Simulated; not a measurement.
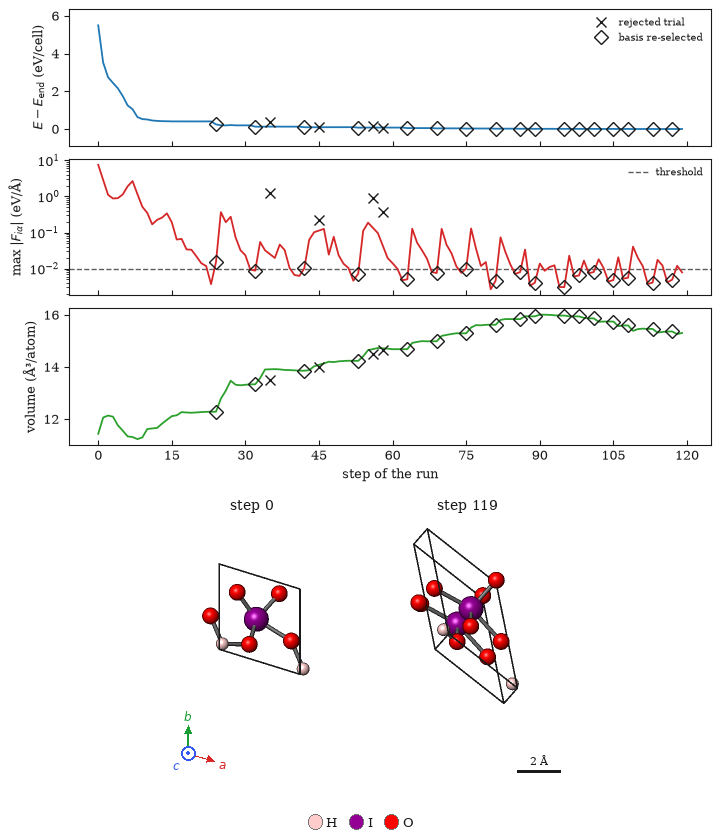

First and last geometry of a relaxation of a crystal of HIO$_{4}$ (built on the WOF4-79 type type), with the history of the run. Style: ball-and-stick. Shown: the cell of the calculation, reduced to other axes, along the c axis. Lengths and directions refer to the drawn axes.

Case: shaken.

Level of theory: DFT, PBEsol, plane waves, PAW.

The input:
```yaml
crystal:
  lattice:
    - [-2.19033066, 2.2299118638, 3.3490780975]
    - [2.2629303586, -2.287928916, 3.4377855376]
    - [2.2012733153, 2.2988715713, -3.3884799671]
  atoms:
    - { symbol: H, position: [0.0178811533, -0.0393487436, 0.0355754246] }
    - { symbol: I, position: [0.500777644, 0.5395076163, 0.0262489778] }
    - { symbol: O, position: [0.6024906831, 0.776522177, 0.5099137994] }
    - { symbol: O, position: [0.0436685776, 0.6261904547, 0.7933983387] }
    - { symbol: O, position: [0.712814443, 0.2555555555, 0.1260317952] }
    - { symbol: O, position: [0.2159714254, 0.1063019344, 0.4657142699] }
kpoints:
  mp_grid: { grid: [6, 6, 6] }
hamiltonian:
  xc: pbesol
scf:
  occupations: { method: fermi_dirac, width: 0.05 }
relax:
  f_tol: 0.01
  cell: {}
  max_steps: 120
```

Run as
```bash
dft run input.yaml --threads 2 --pin off --max-ram 2211MiB --backend cpu --events-out ev --progress --plain --runs-dir out
```

> What do the curves and the structures tell?

The relaxation stopped without meeting its thresholds, so the last structure isn't shown to be converged. The atom that moves furthest relative to the cell is O3 (1.27 Å roughly along [−1 −1 −1]). By element the largest moves are O 1.27 Å, H 0.68 Å, I 0.08 Å. The drawn cell changes as follows: a 4.464 → 4.666 Å (+4.5 %), b 4.529 → 5.413 Å (+19.5 %), c 4.581 → 5.777 Å (+26.1 %), α 118.6° → 106.6°, β 118.0° → 118.1°, γ 90.3° → 115.4°; the volume changes by +33.9 %. Near-neighbour distances that change, for instance: O3–O6 2.278 → 1.440 Å, I2–O5 3.286 → 2.656 Å, H1–I2 2.871 → 2.369 Å, I2–O3 3.229 → 2.728 Å. Among the angles between lasting bonds that change: O4–I2–O5 144.3° → 100.8°, O5–I2–O6 81.7° → 96.7°, O3–I2–O5 87.1° → 99.4°. The space group stays P1 (No. 1). Over 98 accepted moves (119 points after the start) the energy falls by 5.497 eV per cell of the calculation. Largest force component: 7.5 eV/Å at the start, 0.0079 eV/Å at the end. The pressure goes from 27.77 to −0.01 GPa. The line search rejected the trial steps at points 35, 45, 56, 58 of the run, counted from 0. At 17 points the geometry stayed and the basis and grid were re-selected for the new cell (energy shift of 0.159 eV per cell of the calculation at most each time). The run took 20 min on 2 threads of Arm Neoverse V2, on a shared host, peak memory 0.53 GiB.

Limits of the set-up: without a dispersion correction the spacing of layers or molecules that only dispersion holds together is unreliable.
